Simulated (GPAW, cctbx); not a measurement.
# Structure factors of Si₃N₄ by PBE, LDA, RPBE and r²SCAN

Si₃N₄ in the hexagonal space group P6₃/m, with a = 7.684 Å and c = 2.937 Å. The same cell was run with PBE, LDA, RPBE and r²SCAN in GPAW, and the bars show how far three structure factors of the conventional cell lie from those by PBE. The geometry is the one relaxed with PBE. Core electrons are frozen as in free atoms, for r²SCAN as in those by PBE.

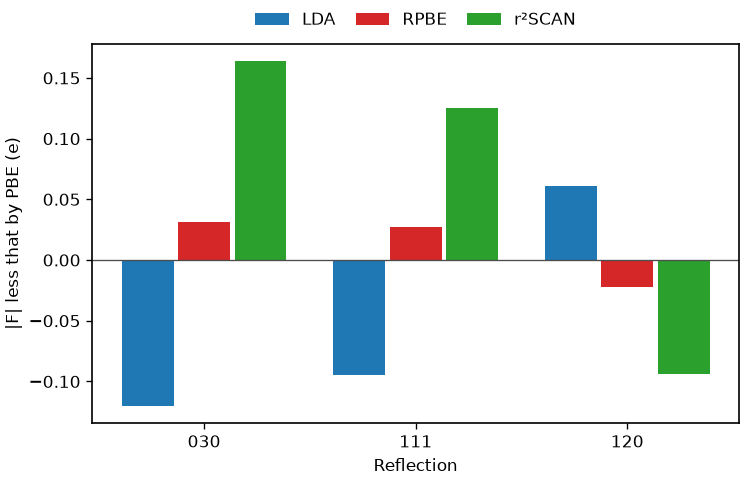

```
functional  F(030) (e)  F(111) (e)  F(120) (e)
       PBE      11.869      11.687       2.262
       LDA      11.749      11.592       2.323
      RPBE      11.900      11.714       2.240
    r²SCAN      12.033      11.812       2.168
```

The largest difference is 0.164 e, by r²SCAN on 030. For comparison, bonding itself changes |F| of 030 by 2.490 e with PBE, so the choice of functional is a small correction to it.

Values given without a source come from calculations.

Run times and hardware (Si3N4), on shared hosts:

| program | run | level | atoms | k-mesh | cutoff | hardware | runs | wall time |
| --- | --- | --- | --- | --- | --- | --- | --- | --- |
| GPAW | SCF and density | PBE | 14 | 6×3×3 | 550 eV | 4 MPI ranks of Intel Xeon Platinum 8259CL at 2.50GHz (Skylake/Cascade Lake) | 1 | 28 s |
| cctbx | structure factors | – | – | – | – | 1 thread of Intel Xeon Platinum 8259CL at 2.50GHz (Skylake/Cascade Lake) | 4 | 0.33 to 0.4 s each |
| GPAW | SCF and density | LDA | 14 | 6×3×3 | 550 eV | 4 MPI ranks of Intel Xeon Platinum 8259CL at 2.50GHz (Skylake/Cascade Lake) | 1 | 26 s |
| GPAW | SCF and density | RPBE | 14 | 6×3×3 | 550 eV | 4 MPI ranks of Intel Xeon Platinum 8259CL at 2.50GHz (Skylake/Cascade Lake) | 1 | 29 s |
| GPAW | SCF and density | r2SCAN | 14 | 6×3×3 | 550 eV | 4 MPI ranks of Intel Xeon Platinum 8259CL at 2.50GHz (Skylake/Cascade Lake) | 1 | 52 s |

Each time is that of one step. Some steps read the files of earlier runs, which need not all be listed here.
